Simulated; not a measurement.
A series of calculations on BNH$_{4}$ClF

### Relaxation

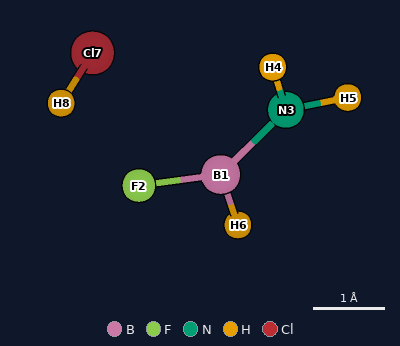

BNH4ClF, before the relaxation. The picture is a ball-and-stick view, seen at a tilt.

The run was meant to prepare an end point of a later path (reaction) calculation, from a guessed geometry; whether the relaxed structure still is that end point isn't judged here.

Computed with an electronic-structure code, RKS PBE0/def2-SVP.

The input:
```yaml
crystal:
  periodic: [false, false, false]
  atoms:
    - { symbol: B, position_ang: [0.061443, -0.128311, -0.136249] }
    - { symbol: F, position_ang: [0.015206, -0.525303, 1.141746] }
    - { symbol: "N", position_ang: [1.274907, -0.170742, -0.813687] }
    - { symbol: H, position_ang: [2.146435, -0.42994, -0.368518] }
    - { symbol: H, position_ang: [1.367799, 0.144119, -1.768993] }
    - { symbol: H, position_ang: [-0.966823, 0.180691, -0.685488] }
    - { symbol: Cl, position_ang: [0.151801, 2.598547, 1.265078] }
    - { symbol: H, position_ang: [0.010832, 1.44524, 1.917711] }
basis:
  gaussian: { orbitals: def2-SVP }
hamiltonian:
  xc: pbe0
relax:
  f_tol: 0.03
  max_steps: 50
output:
  orbitals: {}
```

Command:
```bash
dft run input.yaml --threads 1 --pin off --max-ram 2048MiB --backend cpu --events-out ev --progress --plain --runs-dir out
```

### What does the optimiser find from here?

The atom that moves furthest after the best rigid fit is Cl7 (0.67 Å). By element the largest moves are Cl 0.67 Å, H 0.35 Å, F 0.27 Å, B 0.13 Å, N 0.12 Å. Some distances before and after: Cl7–H8 1.333 → 1.291 Å, B1–F2 1.339 → 1.352 Å. After 9 accepted moves (11 points after the start) the energy has fallen by 9.45 kJ/mol. The largest force component goes from 1 to 0.014 eV/Å. The line search rejected the trial steps at points 2, 6 of the run, counted from 0. Cost: 39 s on 1 thread of Arm Neoverse V1 (shared host), peak memory 0.15 GiB.

The structure at the end:

```xyz
8

B     0.0679   -0.1707   -0.2539
F     0.0370   -0.2613    1.0951
N     1.2918   -0.2576   -0.8996
H     2.1678   -0.3703   -0.4040
H     1.3820   -0.1840   -1.9028
H    -0.9720   -0.0253   -0.8445
Cl    0.0985    2.8351    1.8867
H    -0.0113    1.5484    1.8746
```

The end point in the same view:

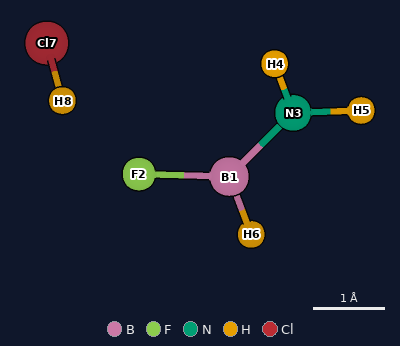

### Relaxation

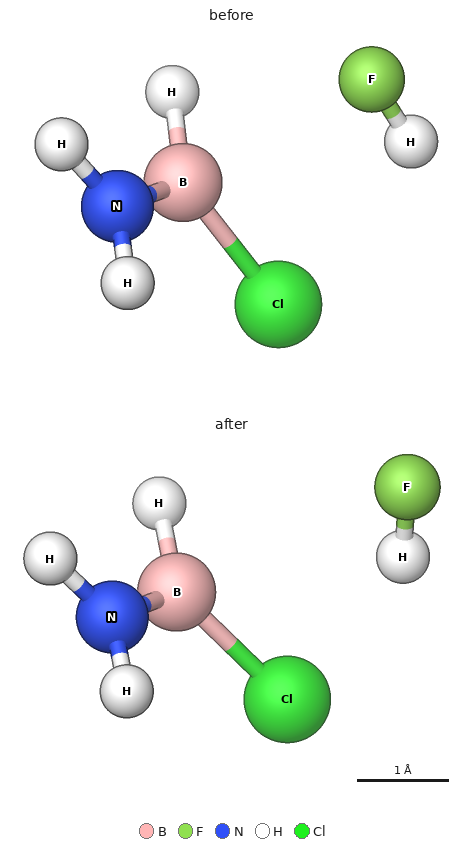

The structure of BNH4ClF before (top) and after (bottom) a relaxation, at one scale.

The picture is a ball-and-stick view, seen at a tilt.

The run was meant to prepare an end point of a later path (reaction) calculation, from a guessed geometry; whether the relaxed structure still is that end point isn't judged here.

Method: RKS PBE0/def2-SVP.

Input
```yaml
crystal:
  periodic: [false, false, false]
  atoms:
    - { symbol: B, position_ang: [0.082242, 0.4974, -0.413547] }
    - { symbol: F, position_ang: [0.097131, -0.130338, 2.034323] }
    - { symbol: "N", position_ang: [1.323724, 0.089732, -0.863763] }
    - { symbol: H, position_ang: [1.497648, -0.857567, -1.171029] }
    - { symbol: H, position_ang: [2.144484, 0.679727, -0.826046] }
    - { symbol: H, position_ang: [-0.900978, -0.189113, -0.447568] }
    - { symbol: Cl, position_ang: [-0.109066, 2.257132, 0.076058] }
    - { symbol: H, position_ang: [-0.073585, 0.767327, 2.163173] }
basis:
  gaussian: { orbitals: def2-SVP }
hamiltonian:
  xc: pbe0
relax:
  f_tol: 0.03
  max_steps: 50
```

Command:
```bash
dft run input.yaml --threads 1 --pin off --max-ram 2048MiB --backend cpu --events-out ev --progress --plain --runs-dir out
```

Question: Summarise the run.

Answer: After 6 accepted moves (8 points after the start) the energy has fallen by 0.101 eV. Largest force component: 0.74 eV/Å at the start, 0.021 eV/Å at the end. The line search rejected the trial steps at points 1, 5 of the run, counted from 0. F2 moves most after the best rigid fit: 0.40 Å. Largest moves by element: F 0.40 Å, Cl 0.21 Å, H 0.15 Å, B 0.07 Å, N 0.06 Å. Near-neighbour distances that change, for instance: B1–Cl7 1.837 → 1.796 Å, F2–H8 0.923 → 0.928 Å.

Limits of the set-up: the start holds two separate molecules, 2.5 Å apart at their closest, whose relative position is a soft coordinate and is computed without a dispersion correction.

### Path

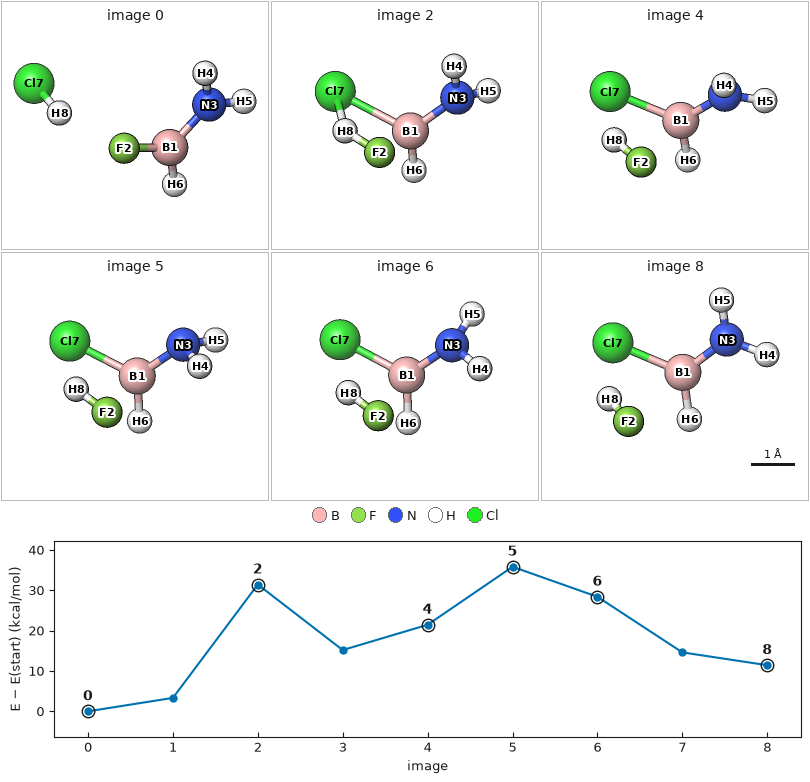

A search for the minimum-energy path of BNH4ClF by the nudged elastic band. Images are numbered from 0 (start) to 8 (end). A ball-and-stick model, seen at a tilt.

These are results of an electronic-structure code, RKS PBE0/def2-SVP, not measurements. Settings: 7 movable images; climbing image; force threshold 0.05 eV/Å; iteration limit 60; starting path through a guess of the saddle point.

What happens along the path, and what is the barrier?

Answer. Forward barrier 35.8 kcal/mol, backward barrier 24.4 kcal/mol, with image 5 at the top; the reaction energy is +11.4 kcal/mol. The profile has 2 maxima (images 2, 5) with a dip at image 3 (+15.2 kcal/mol), so the process runs in steps. The path has more than one stage, and so few images may leave a stage unresolved. Breaking: B1–F2 (1.35 → 2.30 at the top → 2.94 Å), Cl7–H8 (1.29 → 2.31 at the top → 2.24 Å). Forming: B1–Cl7 (3.69 → 1.81 at the top → 1.80 Å), F2–H8 (1.97 → 0.93 at the top → 0.93 Å). The band converged in 49 iterations. The largest component of the band force went from 14 to 0.028 eV/Å. The climbing image converged on the top of the path. Its vibrational analysis gives one imaginary mode (523i cm⁻¹), as a transition state must have.

Cost: 15 min on 1 thread of Arm Neoverse V1 (shared host), peak memory 0.16 GiB.
